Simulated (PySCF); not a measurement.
## Core-level calculation, with input and output: Si$_{2}$P$_{2}$H$_{6}$O

- system: Si$_{2}$P$_{2}$H$_{6}$O
- method: delta-SCF UKS HF, pcX-2 on the ionised atom, pcseg-1 elsewhere, spin-free X2C (PySCF 2.14.0)

Figures and captions count atoms from 1; the log counts them from 0 in places.

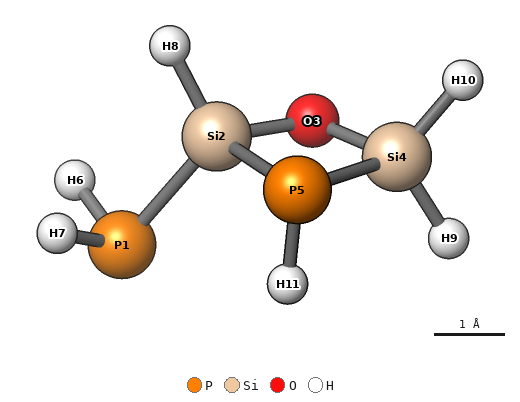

**Figure 1.** The structure as given in the input (ball-and-stick view, seen at a tilt; atoms are numbered from 1 in the order of the input).

Input:
```
{"job": {"kind": "xps", "xc": "HF"}, "charge": 0, "multiplicity": 1}
P      2.388182     0.022381    -0.246437
Si     0.354184    -0.045132     0.727639
O     -0.576024    -1.330276     0.130539
Si    -1.841798    -0.498654    -0.625564
P     -1.056983     1.574462    -0.058862
H      2.972762    -0.897080     0.681390
H      2.754367     1.169039     0.528139
H      0.413987    -0.106602     2.217139
H     -1.901661    -0.759178    -2.091768
H     -3.150001    -0.832890     0.003940
H     -0.318664     1.677020    -1.282987
```

The first line tells a small driver script what to run in PySCF; the rest is the geometry in Å.

Run on 1 CPU thread, shared host.

Launch command:
```bash
OMP_NUM_THREADS=1 python <driver script> task.json out
```

Output:
```
ground state, core basis on atom 0 (P), 158 functions
  cycle   1  E = -1340.29095199  |g| = 6.10e-01
  cycle   2  E = -1340.36903370  |g| = 4.05e-01
  cycle   3  E = -1340.40203521  |g| = 7.09e-02
  cycle   4  E = -1340.40425081  |g| = 1.93e-02
  cycle   5  E = -1340.40446874  |g| = 4.88e-03
  cycle   6  E = -1340.40448786  |g| = 1.44e-03
  cycle   7  E = -1340.40448972  |g| = 3.83e-04
  E(ground) = -1340.40448972 Eh
hole in P 1s of atom 0
  cycle   1  E = -1260.23373585  |g| = 4.68e+00
  cycle   2  E = -1261.22777921  |g| = 1.08e+00
  cycle   3  E = -1261.35292654  |g| = 1.07e-01
[... 91 cycles left out ...]
  cycle   2  E = -1335.36515173  |g| = 5.01e-01
  cycle   3  E = -1335.42300398  |g| = 4.73e-02
  cycle   4  E = -1335.42399952  |g| = 2.89e-02
  cycle   5  E = -1335.42442343  |g| = 8.71e-03
  cycle   6  E = -1335.42463138  |g| = 7.47e-03
  cycle   7  E = -1335.42466621  |g| = 6.65e-03
  cycle   8  E = -1335.42461507  |g| = 2.16e-03
  cycle   9  E = -1335.42463873  |g| = 2.07e-03
  cycle  10  E = -1335.42463098  |g| = 9.39e-04
  cycle  11  E = -1335.42463014  |g| = 2.21e-04
  E(ion) = -1335.42463014 Eh   <S^2> = 0.7664   hole on atom = 1.002   binding energy = 135.531 eV
  2p3/2 = 135.239 eV   2p1/2 = 136.090 eV
```

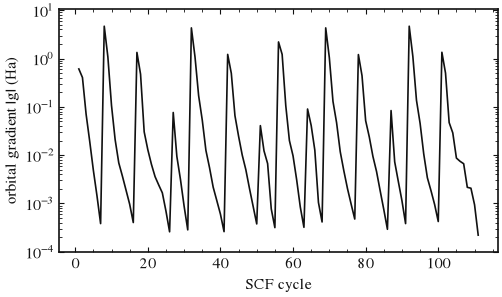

**Figure 2.** Convergence of the self-consistent field: orbital gradient |g| against the SCF cycle. All cycles printed in the log are drawn one after another.

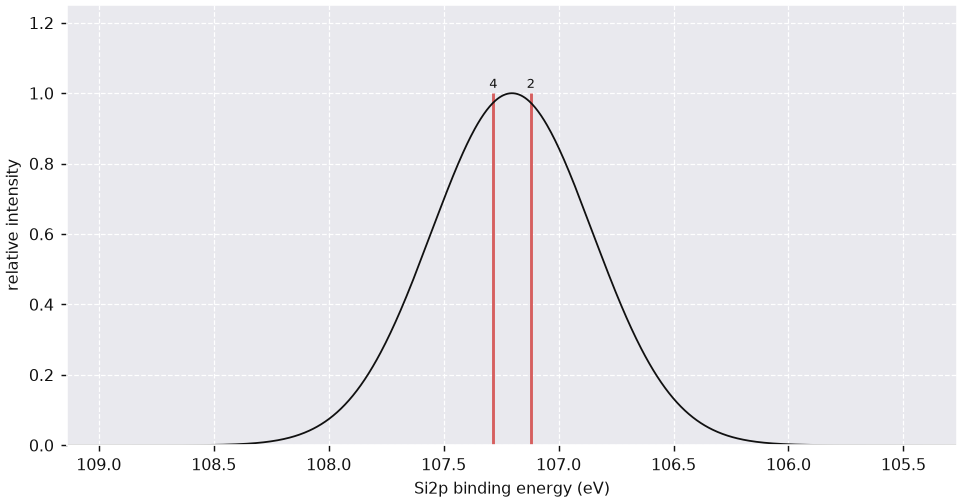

**Figure 3.** Si2p binding energies by ΔSCF of the atoms computed, labelled by atom number, with a Gaussian envelope of 0.8 eV full width. They run from 107.12 eV (atom 2) to 107.28 eV (atom 4).

Results in brief:

| quantity | value |
| --- | --- |
| outcome | converged |
| wall time | 42 s |
| peak memory | 0.7 GiB |

Hardware used: one thread of Intel Xeon Platinum 8488C. The machine was shared with other jobs.
